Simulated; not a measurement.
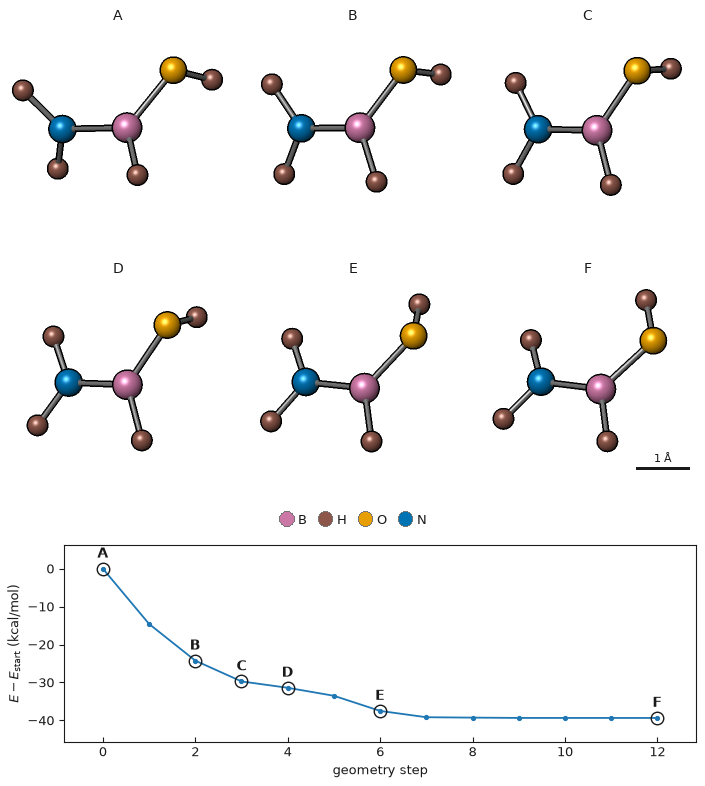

Frames of a relaxation of BNH$_{4}$O, marked on the history of the run. The picture is a ball-and-stick view, seen at a tilt.

The run prepares the start of a later molecular dynamics calculation, from a guessed geometry.

Computed with an electronic-structure code, RKS PBE0/def2-SVP.

Input file:
```yaml
crystal:
  periodic: [false, false, false]
  atoms:
    - { symbol: B, position_ang: [0.0, 0.0, 0.0] }
    - { symbol: H, position_ang: [0.0, 0.0, 1.19] }
    - { symbol: O, position_ang: [1.2211, 0.0, -0.705] }
    - { symbol: H, position_ang: [1.5209, -0.9519, -0.8599] }
    - { symbol: "N", position_ang: [-1.3423, 0.0, -0.775] }
    - { symbol: H, position_ang: [-2.0112, -0.8164, -0.6764] }
    - { symbol: H, position_ang: [-1.5914, 0.8164, -1.4036] }
basis:
  gaussian: { orbitals: def2-SVP }
hamiltonian:
  xc: pbe0
relax:
  f_tol: 0.02
  max_steps: 40
output:
  orbitals: {}
```

Launched with:
```bash
dft run input.yaml --threads 1 --pin off --max-ram 2048MiB --backend cpu --events-out ev --progress --plain --runs-dir out
```

Question: What happens along the run?

Answer: The largest move after the best rigid fit is that of H7, 0.98 Å. By element the largest moves are H 0.98 Å, O 0.38 Å, B 0.20 Å, N 0.17 Å. Near-neighbour distances that change, for instance: B1–N5 1.550 → 1.407 Å, N5–H6 1.060 → 1.010 Å, O3–H4 1.010 → 0.962 Å, B1–O3 1.410 → 1.365 Å. Among the angles between lasting bonds that change: H6–N5–H7 120.0° → 113.5°, B1–N5–H7 120.0° → 125.1°, B1–O3–H4 109.5° → 113.9°. Among other motions, groups turn about B1–O3 by about 90°, B1–N5 by about 65°. The energy falls by 39.4 kcal/mol in 12 geometry steps. The largest force component goes from 2.9 to 0.0036 eV/Å. Cost: 22 s on 1 thread of Arm Neoverse V1 (shared host), peak memory 0.12 GiB. From step 0 to 2: H6 moves most (0.38 Å), energy −24.2 kcal/mol. From step 2 to 3: H7 moves most (0.20 Å), energy −5.48 kcal/mol. From step 3 to 4: H7 moves most (0.19 Å), energy −1.68 kcal/mol. From step 4 to 6: H4 moves most (0.36 Å), energy −6.10 kcal/mol. From step 6 to 12: H4 moves most (0.20 Å), energy −1.85 kcal/mol.
